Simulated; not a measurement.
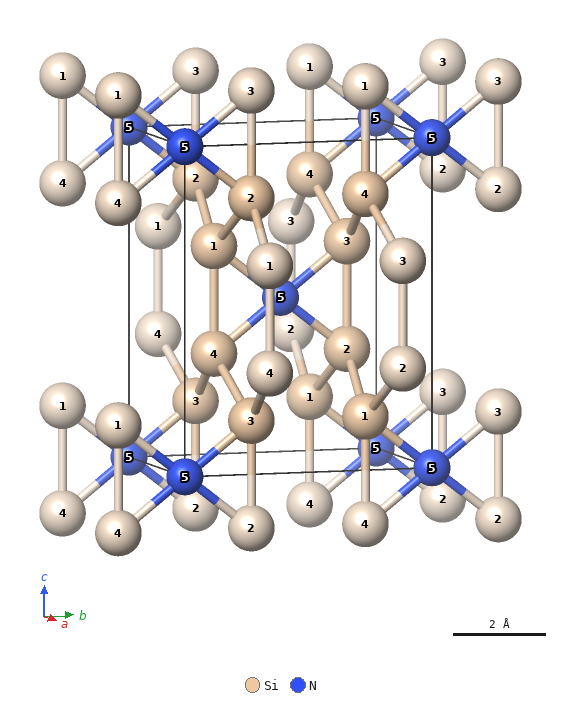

Figure 1. The structure (ball-and-stick view of the cell 2 times as large as that of the calculation, set on its symmetry axes, seen slightly off an axis; neighbours outside the cell are drawn fainter; atoms are numbered from 1 in the order of the input).

**Single-point calculation of Si4N**

The run: single-point calculation of Si4N (Immm, 5 atoms in the cell). Method and program: DFT, PBE, plane waves, PAW, no spin polarisation.

The structure was made by a generator, so it may or may not be a known phase. Some settings of this run were made unusual or wrong on purpose. Figures and captions count atoms from 1; the log counts them from 0 in places.

Input file:
```yaml
crystal:
  lattice:
    - [-1.9914194271, 2.836803744, 3.6310489552]
    - [1.9914194271, -2.836803744, 3.6310489552]
    - [1.9914194271, 2.836803744, -3.6310489552]
  atoms:
    - { symbol: Si, position: [0.8936900746, 0.1628286008, 0.7308614738] }
    - { symbol: Si, position: [0.1063099254, 0.8371713992, 0.2691385262] }
    - { symbol: Si, position: [0.431967127, 0.1628286008, 0.2691385262] }
    - { symbol: Si, position: [0.568032873, 0.8371713992, 0.7308614738] }
    - { symbol: "N", position: [0.0, 0.0, 0.0] }
basis:
  ecutwfc: "120 eV"
kpoints:
  mp_grid: { grid: [12, 12, 12] }
hamiltonian:
  xc: pbe
scf:
  occupations: { method: gaussian, width: 0.1 }
  max_iter: 75
output:
  forces: true
  eigenvalues: true
  stress: true
```

Machine: 1 thread of Intel Xeon @ 2.70GHz, 189 GiB of memory available, shared host.

Run as:
```bash
dft run input.yaml --threads 1 --pin off --max-ram 2560MiB --backend cpu --events-out ev --progress --plain --runs-dir out
```

The program's output:
```
Warning: basis.ecutwfc = 120 eV is below the records' recommended 420 eV, and the density's cutoff is lower with it unless basis.ecutrho_ratio is high enough to keep the records' density cutoff: compare with a run at a higher cutoff
Engine: dft, x86_64-unknown-linux-gnu
Pseudopotentials: kind: paw
Pseudopotential: Si, paw, valence charge 4, recommended cutoff 420 eV (normal), Si.paw
Pseudopotential: N, paw, valence charge 5, recommended cutoff 420 eV (normal), N.paw
Functional definition: PBE
  parameter kappa = 0.804
  parameter beta = 0.06672455060314922
  exchange = pbe_x(kappa = kappa, mu = beta*pi^2/3)
  correlation = pbe_c(beta = beta)
Crystal: 5 atoms, lattice volume = 82.051 Å³
Basis set: ecut = 120 eV, 253 PW (Γ), exchange–correlation on 36×36×36 points (8 copies of the dense FFT grid, shifted against one another)
Bands: 16, of which v1, the nominal top of the filled ones, is band 11 counted from 1 (10 counted from 0)
Symmetry: 8 space group operations
Space group: Immm (ITA 71), of the structure as read, at distance tolerance 4.3e-5 Å
k-points: 280 of 1728
Non-local potential: Si, projectors of the file, l = 0: 2, l = 1: 2, l = 2: 2
Non-local potential: N, projectors of the file, l = 0: 2, l = 1: 2, l = 2: 1
PAW form: soft (Blöchl's): semilocal exchange-correlation on the pseudo side does not see the compensation charge
PAW one-centre angular grid: Si, 110 points (default); XC on 64 Gauss nodes
PAW one-centre angular grid: N, 110 points (default); XC on 64 Gauss nodes
Initial density: superposition of atomic densities (neutral atoms: chi_scale 0, normalization atom), corrected by the library's trained network
Initial wavefunctions: pseudopotential atomic-orbital guess
Functional: x = pbe(κ = 0.804, μ = 0.2195149727645171), c = pbe(β = 0.06672455060314922)
SCF iter   1: F=—  HF=-2912.482643 eV  |F-HF|=—  |Δ(HF+E_count)|=         —  Δρ=1.25e-1  dr2=1.35e1  ethr=1.77e-3  ⟨swp⟩=5.5  Hψ=25104  notcnv=0
preconditioner: auto → Kerker (q_TF=auto, 2.174 Å⁻¹)  [metal: Δε(μ)=0.023 eV  Ē_g=9.272 eV  σ=0.100 eV  W_gap=0.13  n_scr=14 (ndim 8)  ℏωp=18.8 eV  f_vac=0.002  D(μ)=2.04/eV (n_scr^D=14)]
SCF iter   2: F=—  HF=-2908.605421 eV  |F-HF|=—  |Δ(HF+E_count)|=    3.88e0  Δρ=4.33e-2  dr2=6.75e-1  ethr=1.77e-3  ⟨swp⟩=3.0  Hψ=12690  notcnv=0  defer=297
SCF iter   3: F=—  HF=-2908.380374 eV  |F-HF|=—  |Δ(HF+E_count)|=   2.25e-1  Δρ=1.55e-2  dr2=8.67e-2  ethr=1.77e-3  ⟨swp⟩=2.0  Hψ=9174  notcnv=0  defer=296
SCF iter   4: F=—  HF=-2908.358224 eV  |F-HF|=—  |Δ(HF+E_count)|=   2.21e-2  Δρ=2.03e-3  dr2=4.39e-3  ethr=4.13e-4  ⟨swp⟩=2.0  Hψ=7217  notcnv=0  defer=298
SCF iter   5: F=—  HF=-2908.357161 eV  |F-HF|=—  |Δ(HF+E_count)|=   1.06e-3  Δρ=4.50e-4  dr2=3.39e-4  ethr=2.09e-5  ⟨swp⟩=2.2  Hψ=6390  notcnv=0  defer=296
SCF iter   6: F=—  HF=-2908.357128 eV  |F-HF|=—  |Δ(HF+E_count)|=   3.28e-5  Δρ=9.39e-5  dr2=1.00e-5  ethr=1.62e-6  ⟨swp⟩=2.9  Hψ=7364  notcnv=0  defer=295
SCF iter   7: F=—  HF=-2908.343902 eV  |F-HF|=—  |Δ(HF+E_count)|=   1.32e-2  Δρ=8.12e-5  dr2=5.52e-6  ethr=4.78e-8  ⟨swp⟩=2.0  Hψ=7405  notcnv=0  defer=294
SCF iter   8: F=—  HF=-2908.343901 eV  |F-HF|=—  |Δ(HF+E_count)|=   9.15e-7  Δρ=3.37e-5  dr2=1.06e-6  ethr=2.63e-8  ⟨swp⟩=1.0  Hψ=4196  notcnv=0  defer=294
SCF iter   9: F=-2908.343901 eV  HF=-2908.343901 eV  |F-HF|=4.05e-9  |Δ(HF+E_count)|=   1.44e-7  Δρ=7.00e-6  dr2=2.70e-8  ethr=4.76e-10  ⟨swp⟩=8.0  Hψ=21703  notcnv=0
SCF 1 converged in 9 iterations: F = -2908.343901 eV  dr2 = 2.70e-8
  greatest PAW one-centre occupation: 0.883 electrons in one spin orbital (limit 2), on the N atom at site 4 (counted from 0), in its partial waves of l = 0
```

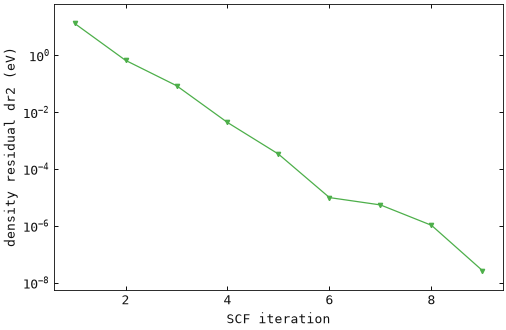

Figure 2. Convergence of the self-consistent field: density residual dr2 against the SCF iteration. The residual falls at every step.

```
SCF converged after 9 iterations
Free energy (F): -2908.343901 eV
Harris-Foulkes:  -2908.343901 eV  (|F-HF|=4.05e-9)
Internal energy: -2908.335545 eV  (E = F + TS)
E sigma→0 (E₀):  -2908.339723 eV
Entropy (-TS):   -0.008356 eV (-1.671 meV/atom)
Fermi energy:    7.668236 eV
--- Per-component energies (eV) ---
  E_band       = 17.089078
  E_kinetic    = 289.316434
  E_local      = -367.289096  (includes V_loc(G=0)·N_el)
  E_nonlocal   = 138.162633
  E_hartree    = 122.745202
  E_xc         = -285.709068
  E_vxc        = -269.484491  (∫ρ·V_xc dr)
  E_paw        = -2169.763568  (= ΣΔE_a)
  E_vpaw       = -19.108953  (= ΣTr[D̂ρ^β])
  E_aug_tail   = 0.002251  (compensation charges beyond the density's cutoff)
  E_ewald      = -635.800333
  E_smearing   = -0.008356  (= −TS)
  E_closure    = -0.000000  (closes the sum)
  Σ components = -2908.343901   (vs F -2908.343901, Δ=0.00e0)
--- Forces (eV/Å), atoms counted from 1 ---
  atom   1  Si    -0.00000000    -0.90475822     0.78259867
  atom   2  Si     0.00000000     0.90475822    -0.78259867
  atom   3  Si    -0.00000000     0.90475822     0.78259867
  atom   4  Si     0.00000000    -0.90475822    -0.78259867
  atom   5  N      0.00000000     0.00000000    -0.00000000
  max |Σ_I F_I| component: 2.22e-16 eV/Å
--- Stress (GPa, compression-positive) ---
        2.099480      -0.000000      -0.000000
       -0.000000      10.396997       0.000000
       -0.000000       0.000000      12.173951
  P = ⅓ Tr σ = 8.2235 GPa (82.235 kbar)
--- Band table (eV; the first three rows and the last of 280) ---
  k-point 0: bands = ["-12.7778", "-3.2707", "-2.0064", "-0.0083", "0.0916", "3.5196", "4.0424", "4.1352", "5.1209", "6.0428", "8.0351", "8.9335", "10.0227", "10.3148", "10.4744", "12.9065"]
  k-point 1: bands = ["-12.7759", "-3.3252", "-1.8947", "-0.4543", "0.4707", "3.3877", "3.7656", "4.3222", "5.2026", "5.7482", "7.6374", "9.3319", "9.6828", "10.3981", "11.3243", "12.9819"]
  k-point 2: bands = ["-12.7559", "-3.4252", "-1.5598", "-0.7819", "0.8286", "3.2345", "3.4785", "4.2881", "5.3523", "5.4927", "6.8459", "9.4420", "10.3524", "10.8745", "12.4393", "12.5811"]
  k-point 279: bands = ["-12.6350", "-3.6027", "-3.4042", "-0.4171", "2.5448", "3.2525", "3.6949", "5.5999", "7.2056", "7.2848", "7.4039", "9.0271", "10.0939", "10.9101", "10.9929", "11.5654"]
```

Outcome:

```tsv
quantity	value
outcome	converged
space group (tolerance 0.01 Å)	Immm (71)
electrons treated	21
free energy	−2908.3439 eV
Fermi energy	7.668 eV
gap on the k-point mesh	none (metallic)
pressure	8.22 GPa
largest force (length of the vector)	1.196 eV/Å
wall time	5.5 s
peak memory	0.35 GiB
```

What went wrong:

The input was spoiled on purpose: a cutoff far too low (`basis.ecutwfc`). The plane-wave basis is far from complete, so energies, forces and above all the stress are wrong. The program still converged, but the numbers can't be taken as results for the intended system. Warnings of the run: the cutoff is below the recommended one.
